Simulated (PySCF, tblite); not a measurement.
# C₄H₁₀AsBO₂: geometry, infrared bands, NMR shifts, spin-spin couplings, electronic excitations and core binding energies, part 2 of 3

tblite 0.8.0 and PySCF 2.14.0. Atoms count from 0. Earlier steps stand in the parts before.

## 6. J couplings: B3LYP/pcSseg-1+pcJ-1

Job settings and geometry (Å):

```
{"job": {"kind": "j", "xc": "B3LYP", "basis": "pcJ-1"}, "charge": 0, "multiplicity": 1}
O     -1.604084     1.358054    -1.342257
B     -1.630157     0.094606    -0.840425
O     -2.724242    -0.676358    -1.121221
C     -0.379985    -0.405455    -0.006327
C      0.085302     0.590841     1.059747
C      1.384414     0.072355     1.665605
As     2.472329    -0.628179     0.161210
C      0.807910    -0.661521    -0.952325
H     -2.390265     1.547027    -1.866249
H     -2.670529    -1.552005    -0.729349
H     -0.621330    -1.357202     0.505954
H      0.255420     1.570239     0.581283
H     -0.688099     0.746991     1.831999
H      1.193911    -0.773014     2.346692
H      1.943542     0.832762     2.230439
H      2.925460     0.750855    -0.318036
H      0.885820     0.130087    -1.711693
H      0.725194    -1.624575    -1.476803
```

Method: B3LYP/pcJ-1 As:pcSseg-1 indirect spin-spin coupling, non-relativistic, gas phase.

What it wrote:

```text
coarse grid: 68312 points
cycle   1  E = -2569.3680312085  dE =  8.192e-02  |g| = 1.231e+00  |ddm| = 3.555e+00
cycle   2  E = -2569.1308773609  dE =  2.372e-01  |g| = 1.613e+00  |ddm| = 1.782e+00
cycle   3  E = -2569.5655616054  dE = -4.347e-01  |g| = 1.859e-01  |ddm| = 1.234e+00
cycle   4  E = -2569.5713629555  dE = -5.801e-03  |g| = 4.881e-02  |ddm| = 1.364e-01
cycle   5  E = -2569.5716240761  dE = -2.611e-04  |g| = 1.622e-02  |ddm| = 3.695e-02
cycle   6  E = -2569.5716774236  dE = -5.335e-05  |g| = 3.710e-03  |ddm| = 1.538e-02
cycle   7  E = -2569.5716793601  dE = -1.937e-06  |g| = 1.318e-03  |ddm| = 2.825e-03
final grid: 145256 points
cycle   8  E = -2569.5715585727  dE =  1.058e-07  |g| = 2.058e-03  |ddm| = 4.296e-03
cycle   9  E = -2569.5715573191  dE =  1.254e-06  |g| = 3.355e-03  |ddm| = 3.734e-03
cycle  10  E = -2569.5715593952  dE = -2.076e-06  |g| = 2.582e-04  |ddm| = 2.174e-03
cycle  11  E = -2569.5715594088  dE = -1.367e-08  |g| = 2.343e-05  |ddm| = 2.226e-04
cycle  12  E = -2569.5715594089  dE = -1.073e-10  |g| = 8.590e-06  |ddm| = 3.400e-05
converged SCF energy = -2569.5715594089

Indirect spin-spin couplings (Hz)
  i      j    bonds     total        FC       PSO       DSO        SD
  0 O    1 B    1     -6.752   -11.724     5.355    -0.155    -0.228
  0 O    3 C    2    -11.565   -11.790     0.254    -0.029         -
  0 O    4 C    3     -0.715    -0.783     0.098    -0.030         -
  0 O    5 C    4      0.155     0.158    -0.013     0.010         -
  0 O    7 C    3      0.153     0.160     0.019    -0.026         -
  0 O    8 H    1    -80.271   -67.738   -12.174    -0.359         -
  0 O    9 H    3     -1.667    -2.003    -0.092     0.427         -
  0 O   10 H    3     -3.704    -3.743    -0.147     0.186         -
  0 O   11 H    4     -0.173    -0.172     0.248    -0.248         -
  0 O   13 H    5     -0.411    -0.420    -0.098     0.108         -
  0 O   14 H    5     -0.221    -0.232    -0.056     0.067         -
  1 B    2 O    1     -7.647   -12.875     5.537    -0.149    -0.160
  1 B    3 C    1     71.514    71.918    -1.345     0.432     0.509
  1 B    4 C    2     -0.755    -0.723    -0.095     0.117    -0.054
  1 B    5 C    3      7.099     6.988     0.090    -0.015     0.036
  1 B    7 C    2     -1.560    -1.489    -0.137     0.156    -0.090
  1 B    8 H    2     -5.464    -4.148    -0.490    -0.728    -0.098
  1 B    9 H    2     -2.004    -0.654    -0.584    -0.700    -0.066
  1 B   10 H    2     -5.985    -5.982    -0.376     0.302     0.071
  1 B   11 H    3      2.620     2.642    -0.374     0.362    -0.009
  1 B   12 H    3      0.750     0.662    -0.206     0.302    -0.009
  1 B   14 H    4      1.102     1.071     0.275    -0.249     0.006
  1 B   16 H    3      4.109     3.967    -0.423     0.554     0.010
  1 B   17 H    3      0.526     0.422    -0.131     0.254    -0.019
  2 O    3 C    2      0.765     0.100     0.676    -0.010         -
  2 O    4 C    3     -0.263    -0.179    -0.101     0.017         -
  2 O    7 C    3     -0.268    -0.172    -0.095    -0.001         -
  2 O    8 H    3     -1.431    -1.975     0.636    -0.092         -
  2 O    9 H    1    -84.849   -72.334   -12.182    -0.334         -
  2 O   10 H    3     -0.282    -0.340     0.105    -0.047         -
  2 O   14 H    5     -0.164    -0.155    -0.137     0.128         -
  3 C    4 C    1     33.033    33.447    -0.721     0.306         -
  3 C    5 C    2      1.249     1.525    -0.376     0.100         -
  3 C    7 C    1     28.620    28.888    -0.603     0.335         -
  3 C    8 H    3      6.219     6.253     0.483    -0.516         -
  3 C    9 H    3      1.329     1.324    -0.280     0.286         -
  3 C   10 H    1    122.585   120.194     1.069     1.323         -
  3 C   11 H    2     -3.300    -3.439    -0.053     0.193         -
  3 C   12 H    2      0.659     0.605    -0.034     0.088         -
  3 C   13 H    3      0.715     0.662    -0.111     0.164         -
  3 C   14 H    3     10.039    10.043     0.309    -0.314         -
  3 C   15 H    3      0.152     0.325     0.052    -0.224         -
  3 C   16 H    2     -1.123    -1.308    -0.008     0.193         -
  3 C   17 H    2     -0.564    -0.745     0.043     0.138         -
  4 C    5 C    1     33.714    34.219    -0.809     0.303         -
  4 C    7 C    2      1.855     2.019    -0.261     0.097         -
  4 C   10 H    2     -4.287    -4.376    -0.074     0.163         -
  4 C   11 H    1    136.630   134.879     0.609     1.143         -
  4 C   12 H    1    133.936   132.094     0.805     1.037         -
  4 C   13 H    2     -2.486    -2.592     0.026     0.080         -
  4 C   14 H    2     -1.328    -1.467     0.117     0.022         -
  4 C   15 H    3      0.321     0.364    -0.119     0.076         -
  4 C   16 H    3      0.035    -0.007    -0.055     0.097         -
  4 C   17 H    3      8.709     8.695     0.338    -0.325         -
  5 C    7 C    2      1.771     1.747    -0.014     0.038         -
  5 C    9 H    5      0.194     0.153     0.110    -0.069         -
  5 C   10 H    3      2.912     2.794    -0.166     0.284         -
  5 C   11 H    2     -2.878    -3.018    -0.024     0.164         -
  5 C   12 H    2     -1.407    -1.583     0.111     0.066         -
  5 C   13 H    1    138.925   136.693     0.995     1.237         -
  5 C   14 H    1    143.913   141.804     0.921     1.189         -
  5 C   15 H    2     -1.168    -1.047    -0.068    -0.053         -
  5 C   16 H    3     -0.034     0.012     0.182    -0.228         -
  5 C   17 H    3      2.577     2.718     0.239    -0.379         -
  7 C    8 H    4     -0.377    -0.449     0.351    -0.279         -
  7 C   10 H    2     -4.254    -4.424    -0.080     0.249         -
  7 C   11 H    3      2.729     2.597    -0.129     0.261         -
  7 C   12 H    3     13.801    13.747     0.360    -0.305         -
  7 C   13 H    3     -0.560    -0.531     0.127    -0.157         -
  7 C   14 H    3      4.295     4.436     0.283    -0.425         -
  7 C   15 H    2     -1.209    -1.107    -0.065    -0.037         -
  7 C   16 H    1    143.867   141.834     0.736     1.298         -
  7 C   17 H    1    143.744   141.629     0.878     1.237         -
  8 H    9 H    4     -0.560    -0.275     2.768    -3.053         -
  8 H   10 H    4      1.788     1.849     1.921    -1.982         -
  9 H   10 H    4     -0.209    -0.451    -2.429     2.671         -
  9 H   15 H    6     -0.358    -0.003     0.650    -1.004         -
  9 H   16 H    5      0.169     0.099     0.764    -0.694         -
  9 H   17 H    5      0.210     0.008    -0.654     0.856         -
 10 H   11 H    3     14.950    14.750     2.365    -2.165         -
 10 H   12 H    3      4.905     4.700    -0.146     0.351         -
 10 H   13 H    4      0.217    -0.253    -1.365     1.836         -
 10 H   15 H    4     -1.514    -0.349     1.178    -2.343         -
 10 H   16 H    3     15.143    14.881     2.253    -1.991         -
 10 H   17 H    3      8.591     8.127    -0.505     0.969         -
 11 H   12 H    2    -14.303   -14.776     1.792    -1.319         -
 11 H   13 H    3     14.994    14.763     2.406    -2.175         -
 11 H   14 H    3      6.730     6.312    -0.138     0.555         -
 11 H   15 H    4      0.584    -0.208    -1.128     1.920         -
 11 H   16 H    4      0.178    -0.234    -1.135     1.548         -
 11 H   17 H    4     -0.345    -0.353     1.507    -1.498         -
 12 H   13 H    3      6.689     6.357    -0.049     0.381         -
 12 H   14 H    3      1.491     1.238     0.677    -0.423         -
 12 H   15 H    4     -0.555    -0.376     1.097    -1.275         -
 12 H   16 H    4     -0.559    -0.619     1.423    -1.362         -
 12 H   17 H    4      1.124     1.104     1.641    -1.621         -
 13 H   14 H    2    -13.288   -14.365     2.325    -1.248         -
 13 H   15 H    3     12.750    14.431     1.558    -3.240         -
 13 H   16 H    4     -0.849    -0.369     1.467    -1.948         -
 13 H   17 H    4     -0.529    -0.209     0.667    -0.987         -
 14 H   15 H    3      6.954     6.425    -0.469     0.998         -
 14 H   16 H    4     -0.517    -0.085     0.911    -1.343         -
 14 H   17 H    4     -1.239    -0.523     1.557    -2.272         -
 15 H   16 H    3     13.609    12.639    -1.122     2.092         -
 15 H   17 H    3      5.331     6.565     1.172    -2.406         -
 16 H   17 H    2    -12.422   -13.498     2.110    -1.034         -
```

Run time: 2 min. Hardware: 1 thread of Arm Neoverse V2, shared host; peak memory 1.7 GiB.

A choice of the couplings up to four bonds, sorted by the number of bonds, with means over like pairs; isotopes 11B, 13C, 1H, 17O:

```
   pair  bonds  J (Hz)  Fermi contact (Hz)  dihedral (°)
 C5–H14      1   143.9               141.8             –
 C7–H16      1   143.9               141.8             –
 C7–H17      1   143.7               141.6             –
 C5–H13      1   138.9               136.7             –
 C4–H11      1   136.6               134.9             –
 C4–H12      1   133.9               132.1             –
 C3–H10      1   122.6               120.2             –
  O0–H8      1   -82.6               -70.0             –
  B1–C3      1    71.5                71.9             –
H11–H12      2   -14.3               -14.8             –
H13–H14      2   -13.3               -14.4             –
H16–H17      2   -12.4               -13.5             –
 B1–H10      2    -6.0                -6.0             –
  O0–C3      2    -5.4                -5.8             –
 C4–H10      2    -4.3                -4.4             –
 C7–H10      2    -4.3                -4.4             –
  B1–H8      2    -3.7                -2.4             –
 C3–H11      2    -3.3                -3.4             –
H10–H16      3    15.1                14.9           162
H11–H13      3    15.0                14.8           166
H10–H11      3    14.9                14.8          -176
 C7–H12      3    13.8                13.7          -174
H15–H16      3    13.6                12.6            15
H13–H15      3    12.8                14.4          -163
 C3–H14      3    10.0                10.0           164
 C4–H17      3     8.7                 8.7           157
H10–H17      3     8.6                 8.1            41
H10–H15      4    -1.5                -0.3             –
H14–H17      4    -1.2                -0.5             –
H12–H17      4     1.1                 1.1             –
 B1–H14      4     1.1                 1.1             –
```

The spin-dipole term was solved for some atoms only; pairs without it lack that part.

The response was solved for the nuclei of B, C, H alone, so couplings that need other nuclei can be missing.

Quadrupole couplings from the field gradients of the same density:

```
atom  isotope  eQq/h (MHz)     η
 As6     75As       -202.3  0.08
  O0      17O       -8.319  0.19
  O2      17O       -8.276  0.20
  B1      11B        3.212  0.46
```

Joined with the shifts from before (PBE0/pcSseg-1, unscaled), the couplings predict the line list below for 600 MHz. Couplings to quadrupolar nuclei are left out.

¹H NMR δ 3.65 (br s, 2H), 3.32 (m, 1H), 2.07 (m, 1H), 1.98 (dtt, J = 13.3, 6.8, 1.4 Hz, 1H), 1.88 (ddd, J = 15.1, 13.6, 12.4 Hz, 1H), 1.52 (m, 1H), 1.51 (qd, J = 14.7, 6.7 Hz, 1H), 1.12 (dtd, J = 15.0, 13.0, 6.7 Hz, 1H), 0.13 (m, 1H).

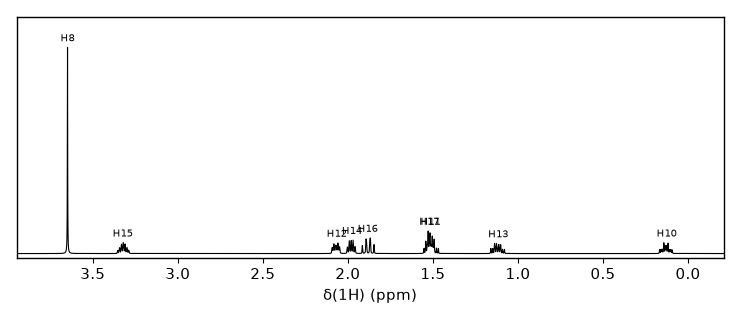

Simulated proton spectrum at 600 MHz, by exact diagonalisation of each spin system; lines 1.2 Hz wide, exchangeable protons uncoupled.

## 7. TDDFT and polarisability: PBE0/def2-SVPD

Same as in step 6 but for these lines:

```diff
@@ -1,2 +1,2 @@
-{"job": {"kind": "j", "xc": "B3LYP", "basis": "pcJ-1"}, "charge": 0, "multiplicity": 1}
+{"job": {"kind": "uv", "xc": "PBE0", "basis": "def2-SVPD", "ip": true}, "charge": 0, "multiplicity": 1}
 O     -1.604084     1.358054    -1.342257
```

Level: TDDFT PBE0/def2-SVPD, vertical, gas phase, core orbitals frozen in the response.

What it wrote:

```text
coarse grid: 68312 points
cycle   1  E = -2568.4446462369  dE =  1.670e-01  |g| = 8.593e-01  |ddm| = 7.254e+00
cycle   2  E = -2568.2996770543  dE =  1.450e-01  |g| = 1.221e+00  |ddm| = 2.154e+00
cycle   3  E = -2568.5895437774  dE = -2.899e-01  |g| = 6.605e-02  |ddm| = 1.210e+00
cycle   4  E = -2568.5903258509  dE = -7.821e-04  |g| = 2.795e-02  |ddm| = 1.349e-01
cycle   5  E = -2568.5904769787  dE = -1.511e-04  |g| = 1.045e-02  |ddm| = 5.407e-02
cycle   6  E = -2568.5905032772  dE = -2.630e-05  |g| = 1.980e-03  |ddm| = 2.067e-02
cycle   7  E = -2568.5905041084  dE = -8.312e-07  |g| = 6.476e-04  |ddm| = 3.383e-03
final grid: 145256 points
cycle   8  E = -2568.5904433511  dE = -2.986e-07  |g| = 9.200e-04  |ddm| = 2.059e-02
cycle   9  E = -2568.5904431705  dE =  1.806e-07  |g| = 1.316e-03  |ddm| = 3.152e-03
cycle  10  E = -2568.5904435352  dE = -3.647e-07  |g| = 1.129e-04  |ddm| = 1.590e-03
cycle  11  E = -2568.5904435376  dE = -2.401e-09  |g| = 1.830e-05  |ddm| = 1.507e-04
cycle  12  E = -2568.5904435377  dE = -6.685e-11  |g| = 7.991e-06  |ddm| = 5.547e-05
converged SCF energy = -2568.5904435377

Static polarisability (au): isotropic 98.536, principal 86.995 92.463 116.150

Singlet excitations
state   eV       nm        f      main configurations
  1   5.7592    215.3   0.01727   H->L 0.88, H->L+2 0.10
  2   5.9604    208.0   0.07842   H->L+1 0.95
  3   6.2512    198.3   0.04173   H->L+2 0.86, H->L 0.09
  4   6.7686    183.2   0.04326   H->L+3 0.83, H->L+4 0.10
  5   6.9326    178.8   0.14012   H->L+4 0.61, H->L+6 0.19, H->L+3 0.12
  6   7.1502    173.4   0.00120   H-1->L 0.78, H->L+5 0.11
  7   7.2099    172.0   0.00252   H->L+6 0.65, H->L+4 0.15, H->L+5 0.11
  8   7.2937    170.0   0.00971   H->L+5 0.70, H-1->L 0.12
  9   7.5223    164.8   0.02244   H-1->L+1 0.28, H-2->L 0.23, H-1->L+2 0.22
 10   7.5968    163.2   0.14375   H-1->L+1 0.33, H-1->L+2 0.31, H-2->L 0.11

Triplet excitations (Tamm-Dancoff, eV): 5.0076 5.1294 5.9424 6.3718
Vertical ionisation energy (delta-SCF) = 8.6373 eV
```

Run time: 1.8 min. Hardware: 1 thread of Arm Neoverse V2, shared host; peak memory 1.3 GiB.

The orbitals next to the gap, with their largest atomic shares:

```
orbital     eV                        atoms
 HOMO−3  -9.19   C3 20 %, C4 19 %, H10 12 %
 HOMO−2  -8.67  As6 24 %, C5 20 %, H15 16 %
 HOMO−1  -8.25   As6 23 %, C7 19 %, C5 15 %
   HOMO  -6.70    As6 60 %, C7 10 %, C5 8 %
   LUMO  -0.11    B1 37 %, O2 13 %, H9 10 %
 LUMO+1   0.38    As6 35 %, C5 12 %, C7 8 %
 LUMO+2   0.57   As6 33 %, H15 14 %, O2 8 %
```

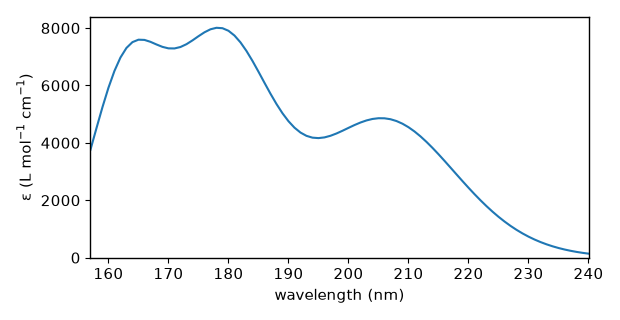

Absorption spectrum: each of the 10 states is a Gaussian band of 0.4 eV half-width at 1/e. Beyond the last state computed it falls off for lack of states.

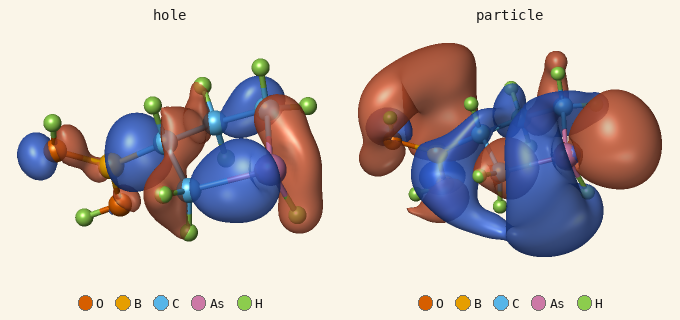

Leading natural transition orbitals of singlet state 10: the electron leaves the hole (left) for the particle orbital (right).

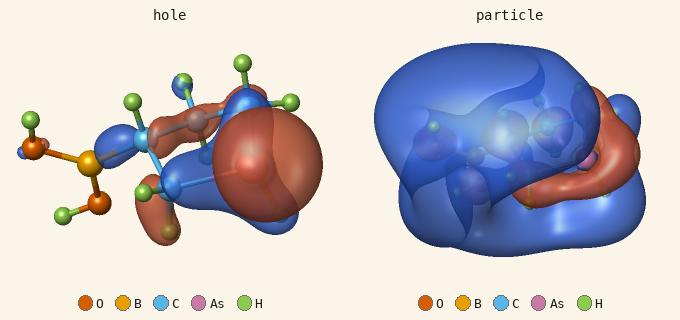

Leading natural transition orbitals of singlet state 1: the electron leaves the hole (left) for the particle orbital (right).

Further results of this job:

```
           property  computed
  dipole moment (D)      1.81
polarisability (Å³)     14.60
 HOMO–LUMO gap (eV)      6.59
      −ε(HOMO) (eV)      6.70
```

## 8. Nuclear shieldings: mPW1PW91/pcSseg-1

Same as in step 7 but for these lines:

```diff
@@ -1,2 +1,2 @@
-{"job": {"kind": "uv", "xc": "PBE0", "basis": "def2-SVPD", "ip": true}, "charge": 0, "multiplicity": 1}
+{"job": {"kind": "nmr", "xc": "mPW1PW91", "basis": "pcSseg-1", "pop": false}, "charge": 0, "multiplicity": 1}
 O     -1.604084     1.358054    -1.342257
```

With the program's defaults for keys left out, this is: GIAO mPW1PW91/pcSseg-1 NMR shielding, non-relativistic, gas phase.

What it wrote:

```text
coarse grid: 68312 points
cycle   1  E = -2569.3969296634  dE =  1.405e-01  |g| = 1.118e+00  |ddm| = 3.864e+00
cycle   2  E = -2569.2644763197  dE =  1.325e-01  |g| = 1.336e+00  |ddm| = 1.495e+00
cycle   3  E = -2569.5606821492  dE = -2.962e-01  |g| = 1.519e-01  |ddm| = 9.874e-01
cycle   4  E = -2569.5646566713  dE = -3.975e-03  |g| = 3.749e-02  |ddm| = 1.091e-01
cycle   5  E = -2569.5648271344  dE = -1.705e-04  |g| = 1.109e-02  |ddm| = 3.108e-02
cycle   6  E = -2569.5648540064  dE = -2.687e-05  |g| = 2.675e-03  |ddm| = 1.218e-02
cycle   7  E = -2569.5648552348  dE = -1.228e-06  |g| = 9.308e-04  |ddm| = 2.232e-03
final grid: 145256 points
cycle   8  E = -2569.5647738629  dE = -7.018e-08  |g| = 1.350e-03  |ddm| = 3.398e-03
cycle   9  E = -2569.5647734528  dE =  4.100e-07  |g| = 2.000e-03  |ddm| = 2.358e-03
cycle  10  E = -2569.5647742335  dE = -7.807e-07  |g| = 1.452e-04  |ddm| = 1.336e-03
cycle  11  E = -2569.5647742377  dE = -4.190e-09  |g| = 1.468e-05  |ddm| = 1.271e-04
cycle  12  E = -2569.5647742378  dE = -3.729e-11  |g| = 7.204e-06  |ddm| = 2.348e-05
converged SCF energy = -2569.5647742378

GIAO shielding tensors (ppm)
atom      isotropic    diamagn.    paramagn.     s11        s22        s33       span
  0 O      221.950     386.886    -164.936    123.380    262.063    280.405    157.025
  1 B       68.278     193.789    -125.511     44.901     67.483     92.448     47.547
  2 O      201.044     386.332    -185.288     91.552    245.960    265.619    174.067
  3 C      149.628     255.248    -105.620    131.003    147.016    170.866     39.863
  4 C      144.427     246.996    -102.569    115.001    155.729    162.552     47.551
  5 C      154.820     247.907     -93.087    125.660    158.950    179.849     54.190
  6 As    1466.538    2873.532   -1406.994   1201.091   1577.457   1621.067    419.976
  7 C      158.538     247.640     -89.102    120.513    165.183    189.919     69.406
  8 H       27.731      28.665      -0.934     21.571     23.121     38.501     16.930
  9 H       27.626      32.404      -4.778     21.405     25.816     35.656     14.251
 10 H       31.193      35.015      -3.822     27.555     28.193     37.832     10.277
 11 H       29.795      31.707      -1.912     24.394     28.899     36.092     11.697
 12 H       29.271      30.836      -1.565     23.119     28.046     36.647     13.528
 13 H       30.198      29.895       0.303     24.124     27.879     38.591     14.467
 14 H       29.351      28.976       0.375     23.761     26.636     37.655     13.894
 15 H       28.011      29.219      -1.208     21.756     23.313     38.965     17.209
 16 H       29.432      30.817      -1.385     23.125     28.577     36.594     13.469
 17 H       29.805      30.532      -0.726     23.187     29.039     37.189     14.002
```

Wall time 28 s (1 thread of Arm Neoverse V2, shared host); peak memory 1.2 GiB.

Key values: δ C4 39.1, C3 33.9, C5 28.7, C7 25.0, H8 3.64, H15 3.31 ppm (means over like atoms).

[end of part 2 of 3]
